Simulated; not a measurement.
**BH$_{3}$Cl$_{2}$O: molecular dynamics (part 1 of 3)**

The run: molecular dynamics of BH$_{3}$Cl$_{2}$O. Method and program: RKS PBE-D4/def2-SVP.

It belongs to a series of runs on one base structure; here: dynamics from the highest image of the converged band.

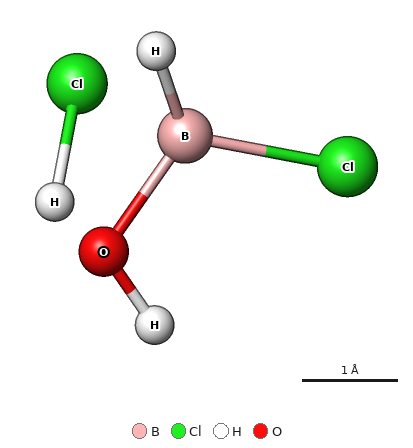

Figure 1. The starting structure (ball-and-stick view, seen at a tilt). Bond lengths as drawn: B–Cl 1.78 Å, B–H 1.20 Å, B–O 1.49 Å, Cl–H 1.52 Å and H–O 0.98 Å.

**Input**
```yaml
crystal:
  periodic: [false, false, false]
  atoms:
    - { symbol: B, position_ang: [-0.018743, -0.322878, -0.089852] }
    - { symbol: Cl, position_ang: [-0.10679, 0.154445, 2.097496] }
    - { symbol: H, position_ang: [1.053962, 0.128259, -0.400217] }
    - { symbol: Cl, position_ang: [-1.498626, 0.212443, -0.921084] }
    - { symbol: O, position_ang: [-0.031572, -1.75686, 0.317246] }
    - { symbol: H, position_ang: [-0.918968, -2.130286, 0.12814] }
    - { symbol: H, position_ang: [-0.063363, -1.246322, 1.497272] }
basis:
  gaussian: { orbitals: def2-SVP }
hamiltonian:
  xc: pbe
  dispersion: d4
md:
  timestep: 0.5
  n_steps: 200
  ensemble: nve
  temperature: 300.0
  initial_velocities: maxwell_boltzmann
  seed: 7433
```

Launched with:
```bash
dft run input.yaml --threads 1 --pin off --max-ram 2048MiB --backend cpu --events-out ev --progress --plain --runs-dir out
```

**What the program printed**
```
Engine: dft, aarch64-unknown-linux-gnu
Functional definition: PBE
  parameter kappa = 0.804
  parameter beta = 0.06672455060314922
  exchange = pbe_x(kappa = kappa, mu = beta*pi^2/3)
  correlation = pbe_c(beta = beta)
861 factors; their error is unknown
mean field evaluation 1: about -27791.9599 eV, gradient 4.5e1 eV
mean field evaluation 2: about -27778.3881 eV, gradient 9.5e1 eV
mean field evaluation 4: about -27795.7478 eV, gradient 3.4e0 eV
mean field evaluation 8: about -27795.7810 eV, gradient 4.9e-2 eV
mean field evaluation 16: about -27795.7432 eV, gradient 4.9e-5 eV
mean field -27795.74324454 eV, -1021.4747236054 hartree, gradient 4.9e-5 eV, S^2 0.000000; 0 other end points of the search recorded, 0 dependent functions left out
the calculation of the forces begins
reference -27795.74327081 eV, -1021.4747245707 hartree; 25, 25 occupied and 54, 54 virtual orbitals, 861 factors
md step     0: t =     0.00 fs  T =   300.0 K  F+E_penalty+E_count = -27795.89188170 eV  E_kin = 0.193890 eV  conserved = -27795.69799170 eV  (24 SCF iters)
these checks for a lower state are left out or cut short: starts, cluster_reference, orbital_swaps, neighbouring_geometries, increment
861 factors; their error is unknown
mean field -27795.74127121 eV, -1021.4746510867 hartree, gradient 7.8e-6 eV, S^2 0.000000; 0 other end points of the search recorded, 0 dependent functions left out
the calculation of the forces begins
reference -27795.74129750 eV, -1021.4746520529 hartree; 25, 25 occupied and 54, 54 virtual orbitals, 861 factors
md step     1: t =     0.50 fs  T =   297.1 K  F+E_penalty+E_count = -27795.88998151 eV  E_kin = 0.191997 eV  conserved = -27795.69798403 eV  (28 SCF iters, 3 dispersion substeps)
[... from here on the SCF iterations and repeated set-up lines of each step are left out, up to the last step ...]
md step     2: t =     1.00 fs  T =   289.2 K  F+E_penalty+E_count = -27795.88485794 eV  E_kin = 0.186917 eV  conserved = -27795.69794127 eV  (29 SCF iters, 3 dispersion substeps)
md step     3: t =     1.50 fs  T =   277.5 K  F+E_penalty+E_count = -27795.87722490 eV  E_kin = 0.179349 eV  conserved = -27795.69787636 eV  (28 SCF iters, 3 dispersion substeps)
md step     4: t =     2.00 fs  T =   263.5 K  F+E_penalty+E_count = -27795.86813911 eV  E_kin = 0.170332 eV  conserved = -27795.69780682 eV  (29 SCF iters, 3 dispersion substeps)
md step     5: t =     2.50 fs  T =   249.1 K  F+E_penalty+E_count = -27795.85872372 eV  E_kin = 0.160975 eV  conserved = -27795.69774875 eV  (28 SCF iters, 3 dispersion substeps)
md step     6: t =     3.00 fs  T =   235.5 K  F+E_penalty+E_count = -27795.84991107 eV  E_kin = 0.152199 eV  conserved = -27795.69771230 eV  (29 SCF iters, 3 dispersion substeps)
md step     7: t =     3.50 fs  T =   223.7 K  F+E_penalty+E_count = -27795.84227560 eV  E_kin = 0.144574 eV  conserved = -27795.69770140 eV  (28 SCF iters, 3 dispersion substeps)
md step     8: t =     4.00 fs  T =   213.9 K  F+E_penalty+E_count = -27795.83598509 eV  E_kin = 0.138275 eV  conserved = -27795.69771056 eV  (28 SCF iters, 3 dispersion substeps)
md step     9: t =     4.50 fs  T =   206.0 K  F+E_penalty+E_count = -27795.83088325 eV  E_kin = 0.133154 eV  conserved = -27795.69772904 eV  (28 SCF iters, 3 dispersion substeps)
md step    10: t =     5.00 fs  T =   199.5 K  F+E_penalty+E_count = -27795.82666518 eV  E_kin = 0.128922 eV  conserved = -27795.69774331 eV  (28 SCF iters, 3 dispersion substeps)
md step    11: t =     5.50 fs  T =   193.9 K  F+E_penalty+E_count = -27795.82309174 eV  E_kin = 0.125349 eV  conserved = -27795.69774235 eV  (28 SCF iters, 3 dispersion substeps)
md step    12: t =     6.00 fs  T =   189.4 K  F+E_penalty+E_count = -27795.82016294 eV  E_kin = 0.122441 eV  conserved = -27795.69772231 eV  (29 SCF iters, 3 dispersion substeps)
md step    13: t =     6.50 fs  T =   186.4 K  F+E_penalty+E_count = -27795.81817955 eV  E_kin = 0.120491 eV  conserved = -27795.69768882 eV  (28 SCF iters, 3 dispersion substeps)
md step    14: t =     7.00 fs  T =   185.7 K  F+E_penalty+E_count = -27795.81766189 eV  E_kin = 0.120009 eV  conserved = -27795.69765252 eV  (27 SCF iters, 3 dispersion substeps)
md step    15: t =     7.50 fs  T =   188.1 K  F+E_penalty+E_count = -27795.81917338 eV  E_kin = 0.121548 eV  conserved = -27795.69762570 eV  (27 SCF iters, 3 dispersion substeps)
md step    16: t =     8.00 fs  T =   194.2 K  F+E_penalty+E_count = -27795.82313515 eV  E_kin = 0.125521 eV  conserved = -27795.69761415 eV  (27 SCF iters, 3 dispersion substeps)
md step    17: t =     8.50 fs  T =   204.4 K  F+E_penalty+E_count = -27795.82973448 eV  E_kin = 0.132119 eV  conserved = -27795.69761550 eV  (25 SCF iters, 3 dispersion substeps)
md step    18: t =     9.00 fs  T =   218.7 K  F+E_penalty+E_count = -27795.83895690 eV  E_kin = 0.141334 eV  conserved = -27795.69762245 eV  (28 SCF iters, 3 dispersion substeps)
md step    19: t =     9.50 fs  T =   236.8 K  F+E_penalty+E_count = -27795.85069596 eV  E_kin = 0.153068 eV  conserved = -27795.69762845 eV  (27 SCF iters, 3 dispersion substeps)
md step    20: t =    10.00 fs  T =   258.7 K  F+E_penalty+E_count = -27795.86485611 eV  E_kin = 0.167224 eV  conserved = -27795.69763166 eV  (27 SCF iters, 3 dispersion substeps)
md step    21: t =    10.50 fs  T =   284.3 K  F+E_penalty+E_count = -27795.88138644 eV  E_kin = 0.183751 eV  conserved = -27795.69763568 eV  (27 SCF iters, 3 dispersion substeps)
md step    22: t =    11.00 fs  T =   313.5 K  F+E_penalty+E_count = -27795.90023304 eV  E_kin = 0.202585 eV  conserved = -27795.69764756 eV  (27 SCF iters, 3 dispersion substeps)
md step    23: t =    11.50 fs  T =   345.9 K  F+E_penalty+E_count = -27795.92123744 eV  E_kin = 0.223562 eV  conserved = -27795.69767517 eV  (28 SCF iters, 3 dispersion substeps)
md step    24: t =    12.00 fs  T =   381.1 K  F+E_penalty+E_count = -27795.94402011 eV  E_kin = 0.246294 eV  conserved = -27795.69772596 eV  (27 SCF iters, 3 dispersion substeps)
md step    25: t =    12.50 fs  T =   417.9 K  F+E_penalty+E_count = -27795.96787872 eV  E_kin = 0.270074 eV  conserved = -27795.69780430 eV  (27 SCF iters, 3 dispersion substeps)
md step    26: t =    13.00 fs  T =   454.6 K  F+E_penalty+E_count = -27795.99173520 eV  E_kin = 0.293826 eV  conserved = -27795.69790880 eV  (27 SCF iters, 3 dispersion substeps)
md step    27: t =    13.50 fs  T =   489.2 K  F+E_penalty+E_count = -27796.01417452 eV  E_kin = 0.316147 eV  conserved = -27795.69802765 eV  (27 SCF iters, 3 dispersion substeps)
md step    28: t =    14.00 fs  T =   519.1 K  F+E_penalty+E_count = -27796.03363921 eV  E_kin = 0.335505 eV  conserved = -27795.69813429 eV  (26 SCF iters, 3 dispersion substeps)
md step    29: t =    14.50 fs  T =   542.5 K  F+E_penalty+E_count = -27796.04883632 eV  E_kin = 0.350649 eV  conserved = -27795.69818728 eV  (26 SCF iters, 3 dispersion substeps)
md step    30: t =    15.00 fs  T =   558.9 K  F+E_penalty+E_count = -27796.05934036 eV  E_kin = 0.361198 eV  conserved = -27795.69814195 eV  (26 SCF iters, 3 dispersion substeps)
md step    31: t =    15.50 fs  T =   569.7 K  F+E_penalty+E_count = -27796.06619606 eV  E_kin = 0.368216 eV  conserved = -27795.69798051 eV  (26 SCF iters, 3 dispersion substeps)
md step    32: t =    16.00 fs  T =   579.2 K  F+E_penalty+E_count = -27796.07209185 eV  E_kin = 0.374345 eV  conserved = -27795.69774675 eV  (26 SCF iters, 3 dispersion substeps)
md step    33: t =    16.50 fs  T =   592.7 K  F+E_penalty+E_count = -27796.08063427 eV  E_kin = 0.383082 eV  conserved = -27795.69755253 eV  (26 SCF iters, 3 dispersion substeps)
md step    34: t =    17.00 fs  T =   614.5 K  F+E_penalty+E_count = -27796.09468791 eV  E_kin = 0.397164 eV  conserved = -27795.69752429 eV  (26 SCF iters, 3 dispersion substeps)
md step    35: t =    17.50 fs  T =   645.0 K  F+E_penalty+E_count = -27796.11458700 eV  E_kin = 0.416877 eV  conserved = -27795.69771012 eV  (26 SCF iters, 3 dispersion substeps)
md step    36: t =    18.00 fs  T =   680.0 K  F+E_penalty+E_count = -27796.13751497 eV  E_kin = 0.439484 eV  conserved = -27795.69803086 eV  (25 SCF iters, 3 dispersion substeps)
md step    37: t =    18.50 fs  T =   712.3 K  F+E_penalty+E_count = -27796.15870763 eV  E_kin = 0.460378 eV  conserved = -27795.69832972 eV  (26 SCF iters, 3 dispersion substeps)
md step    38: t =    19.00 fs  T =   735.4 K  F+E_penalty+E_count = -27796.17377434 eV  E_kin = 0.475302 eV  conserved = -27795.69847260 eV  (26 SCF iters, 3 dispersion substeps)
md step    39: t =    19.50 fs  T =   746.2 K  F+E_penalty+E_count = -27796.18069385 eV  E_kin = 0.482278 eV  conserved = -27795.69841572 eV  (26 SCF iters, 3 dispersion substeps)
md step    40: t =    20.00 fs  T =   746.2 K  F+E_penalty+E_count = -27796.18050127 eV  E_kin = 0.482300 eV  conserved = -27795.69820153 eV  (26 SCF iters, 3 dispersion substeps)
md step    41: t =    20.50 fs  T =   740.8 K  F+E_penalty+E_count = -27796.17667046 eV  E_kin = 0.478754 eV  conserved = -27795.69791631 eV  (26 SCF iters, 3 dispersion substeps)
md step    42: t =    21.00 fs  T =   736.7 K  F+E_penalty+E_count = -27796.17378941 eV  E_kin = 0.476139 eV  conserved = -27795.69765000 eV  (27 SCF iters, 3 dispersion substeps)
md step    43: t =    21.50 fs  T =   740.6 K  F+E_penalty+E_count = -27796.17614194 eV  E_kin = 0.478668 eV  conserved = -27795.69747429 eV  (26 SCF iters, 3 dispersion substeps)
md step    44: t =    22.00 fs  T =   756.8 K  F+E_penalty+E_count = -27796.18655432 eV  E_kin = 0.489118 eV  conserved = -27795.69743619 eV  (26 SCF iters, 3 dispersion substeps)
md step    45: t =    22.50 fs  T =   786.1 K  F+E_penalty+E_count = -27796.20563455 eV  E_kin = 0.508077 eV  conserved = -27795.69755707 eV  (26 SCF iters, 3 dispersion substeps)
md step    46: t =    23.00 fs  T =   825.6 K  F+E_penalty+E_count = -27796.23144282 eV  E_kin = 0.533613 eV  conserved = -27795.69782980 eV  (26 SCF iters, 3 dispersion substeps)
md step    47: t =    23.50 fs  T =   868.7 K  F+E_penalty+E_count = -27796.25965813 eV  E_kin = 0.561451 eV  conserved = -27795.69820728 eV  (26 SCF iters, 3 dispersion substeps)
md step    48: t =    24.00 fs  T =   906.4 K  F+E_penalty+E_count = -27796.28439822 eV  E_kin = 0.585809 eV  conserved = -27795.69858970 eV  (26 SCF iters, 3 dispersion substeps)
md step    49: t =    24.50 fs  T =   930.0 K  F+E_penalty+E_count = -27796.29986202 eV  E_kin = 0.601038 eV  conserved = -27795.69882422 eV  (27 SCF iters, 3 dispersion substeps)
md step    50: t =    25.00 fs  T =   934.5 K  F+E_penalty+E_count = -27796.30271258 eV  E_kin = 0.603959 eV  conserved = -27795.69875336 eV  (26 SCF iters, 3 dispersion substeps)
md step    51: t =    25.50 fs  T =   922.2 K  F+E_penalty+E_count = -27796.29438147 eV  E_kin = 0.596050 eV  conserved = -27795.69833135 eV  (26 SCF iters, 3 dispersion substeps)
md step    52: t =    26.00 fs  T =   903.3 K  F+E_penalty+E_count = -27796.28154970 eV  E_kin = 0.583806 eV  conserved = -27795.69774409 eV  (26 SCF iters, 3 dispersion substeps)
md step    53: t =    26.50 fs  T =   891.0 K  F+E_penalty+E_count = -27796.27319254 eV  E_kin = 0.575828 eV  conserved = -27795.69736478 eV  (26 SCF iters, 3 dispersion substeps)
md step    54: t =    27.00 fs  T =   893.7 K  F+E_penalty+E_count = -27796.27504210 eV  E_kin = 0.577569 eV  conserved = -27795.69747326 eV  (26 SCF iters, 3 dispersion substeps)
md step    55: t =    27.50 fs  T =   909.1 K  F+E_penalty+E_count = -27796.28553807 eV  E_kin = 0.587546 eV  conserved = -27795.69799164 eV  (26 SCF iters, 3 dispersion substeps)
md step    56: t =    28.00 fs  T =   925.9 K  F+E_penalty+E_count = -27796.29694750 eV  E_kin = 0.598389 eV  conserved = -27795.69855876 eV  (26 SCF iters, 3 dispersion substeps)
md step    57: t =    28.50 fs  T =   931.1 K  F+E_penalty+E_count = -27796.30062417 eV  E_kin = 0.601773 eV  conserved = -27795.69885160 eV  (26 SCF iters, 3 dispersion substeps)
md step    58: t =    29.00 fs  T =   917.7 K  F+E_penalty+E_count = -27796.29189527 eV  E_kin = 0.593108 eV  conserved = -27795.69878734 eV  (27 SCF iters, 3 dispersion substeps)
md step    59: t =    29.50 fs  T =   886.7 K  F+E_penalty+E_count = -27796.27152603 eV  E_kin = 0.573046 eV  conserved = -27795.69848046 eV  (26 SCF iters, 3 dispersion substeps)
md step    60: t =    30.00 fs  T =   844.9 K  F+E_penalty+E_count = -27796.24415466 eV  E_kin = 0.546050 eV  conserved = -27795.69810515 eV  (27 SCF iters, 3 dispersion substeps)
md step    61: t =    30.50 fs  T =   801.3 K  F+E_penalty+E_count = -27796.21565904 eV  E_kin = 0.517859 eV  conserved = -27795.69780034 eV  (27 SCF iters, 3 dispersion substeps)
md step    62: t =    31.00 fs  T =   763.2 K  F+E_penalty+E_count = -27796.19092745 eV  E_kin = 0.493282 eV  conserved = -27795.69764575 eV  (27 SCF iters, 3 dispersion substeps)
md step    63: t =    31.50 fs  T =   734.7 K  F+E_penalty+E_count = -27796.17250892 eV  E_kin = 0.474836 eV  conserved = -27795.69767259 eV  (26 SCF iters, 3 dispersion substeps)
md step    64: t =    32.00 fs  T =   715.1 K  F+E_penalty+E_count = -27796.16006463 eV  E_kin = 0.462190 eV  conserved = -27795.69787468 eV  (27 SCF iters, 3 dispersion substeps)
md step    65: t =    32.50 fs  T =   699.8 K  F+E_penalty+E_count = -27796.15047749 eV  E_kin = 0.452271 eV  conserved = -27795.69820694 eV  (28 SCF iters, 3 dispersion substeps)
md step    66: t =    33.00 fs  T =   680.9 K  F+E_penalty+E_count = -27796.13864183 eV  E_kin = 0.440071 eV  conserved = -27795.69857122 eV  (28 SCF iters, 3 dispersion substeps)
md step    67: t =    33.50 fs  T =   650.3 K  F+E_penalty+E_count = -27796.11910289 eV  E_kin = 0.420293 eV  conserved = -27795.69881035 eV  (28 SCF iters, 3 dispersion substeps)
md step    68: t =    34.00 fs  T =   603.1 K  F+E_penalty+E_count = -27796.08855284 eV  E_kin = 0.389807 eV  conserved = -27795.69874607 eV  (27 SCF iters, 3 dispersion substeps)
md step    69: t =    34.50 fs  T =   541.8 K  F+E_penalty+E_count = -27796.04847953 eV  E_kin = 0.350183 eV  conserved = -27795.69829699 eV  (28 SCF iters, 3 dispersion substeps)
md step    70: t =    35.00 fs  T =   477.4 K  F+E_penalty+E_count = -27796.00617147 eV  E_kin = 0.308550 eV  conserved = -27795.69762119 eV  (27 SCF iters, 3 dispersion substeps)
md step    71: t =    35.50 fs  T =   425.5 K  F+E_penalty+E_count = -27795.97211010 eV  E_kin = 0.275003 eV  conserved = -27795.69710755 eV  (27 SCF iters, 3 dispersion substeps)
md step    72: t =    36.00 fs  T =   397.7 K  F+E_penalty+E_count = -27795.95412412 eV  E_kin = 0.257026 eV  conserved = -27795.69709837 eV  (28 SCF iters, 3 dispersion substeps)
md step    73: t =    36.50 fs  T =   394.3 K  F+E_penalty+E_count = -27795.95239641 eV  E_kin = 0.254824 eV  conserved = -27795.69757255 eV  (27 SCF iters, 3 dispersion substeps)
md step    74: t =    37.00 fs  T =   404.8 K  F+E_penalty+E_count = -27795.95976043 eV  E_kin = 0.261590 eV  conserved = -27795.69817035 eV  (26 SCF iters, 3 dispersion substeps)
md step    75: t =    37.50 fs  T =   415.3 K  F+E_penalty+E_count = -27795.96694571 eV  E_kin = 0.268420 eV  conserved = -27795.69852615 eV  (27 SCF iters, 3 dispersion substeps)
md step    76: t =    38.00 fs  T =   417.1 K  F+E_penalty+E_count = -27795.96810914 eV  E_kin = 0.269595 eV  conserved = -27795.69851463 eV  (25 SCF iters, 3 dispersion substeps)
md step    77: t =    38.50 fs  T =   409.6 K  F+E_penalty+E_count = -27795.96297640 eV  E_kin = 0.264745 eV  conserved = -27795.69823113 eV  (27 SCF iters, 3 dispersion substeps)
md step    78: t =    39.00 fs  T =   398.8 K  F+E_penalty+E_count = -27795.95561424 eV  E_kin = 0.257764 eV  conserved = -27795.69785040 eV  (26 SCF iters, 3 dispersion substeps)
md step    79: t =    39.50 fs  T =   393.5 K  F+E_penalty+E_count = -27795.95181258 eV  E_kin = 0.254291 eV  conserved = -27795.69752199 eV  (27 SCF iters, 3 dispersion substeps)
md step    80: t =    40.00 fs  T =   401.3 K  F+E_penalty+E_count = -27795.95669634 eV  E_kin = 0.259357 eV  conserved = -27795.69733915 eV  (27 SCF iters, 3 dispersion substeps)
md step    81: t =    40.50 fs  T =   426.7 K  F+E_penalty+E_count = -27795.97315432 eV  E_kin = 0.275807 eV  conserved = -27795.69734684 eV  (27 SCF iters, 3 dispersion substeps)
md step    82: t =    41.00 fs  T =   469.6 K  F+E_penalty+E_count = -27796.00105780 eV  E_kin = 0.303506 eV  conserved = -27795.69755218 eV  (27 SCF iters, 3 dispersion substeps)
md step    83: t =    41.50 fs  T =   524.9 K  F+E_penalty+E_count = -27796.03714225 eV  E_kin = 0.339219 eV  conserved = -27795.69792362 eV  (27 SCF iters, 3 dispersion substeps)
md step    84: t =    42.00 fs  T =   583.6 K  F+E_penalty+E_count = -27796.07557394 eV  E_kin = 0.377198 eV  conserved = -27795.69837632 eV  (27 SCF iters, 3 dispersion substeps)
md step    85: t =    42.50 fs  T =   635.3 K  F+E_penalty+E_count = -27796.10938256 eV  E_kin = 0.410621 eV  conserved = -27795.69876173 eV  (27 SCF iters, 3 dispersion substeps)
md step    86: t =    43.00 fs  T =   671.4 K  F+E_penalty+E_count = -27796.13284323 eV  E_kin = 0.433949 eV  conserved = -27795.69889440 eV  (27 SCF iters, 3 dispersion substeps)
md step    87: t =    43.50 fs  T =   689.5 K  F+E_penalty+E_count = -27796.14429090 eV  E_kin = 0.445641 eV  conserved = -27795.69864995 eV  (27 SCF iters, 3 dispersion substeps)
md step    88: t =    44.00 fs  T =   695.8 K  F+E_penalty+E_count = -27796.14781056 eV  E_kin = 0.449698 eV  conserved = -27795.69811207 eV  (27 SCF iters, 3 dispersion substeps)
```

Cost: the PBE-D4/def2-SVP dynamics run behind this (7 atoms in its input) needed 6.2 min (wall time) on one thread of Arm Neoverse V2, with a peak memory of 0.14 GiB. The host was shared with other jobs. The program was a development build.
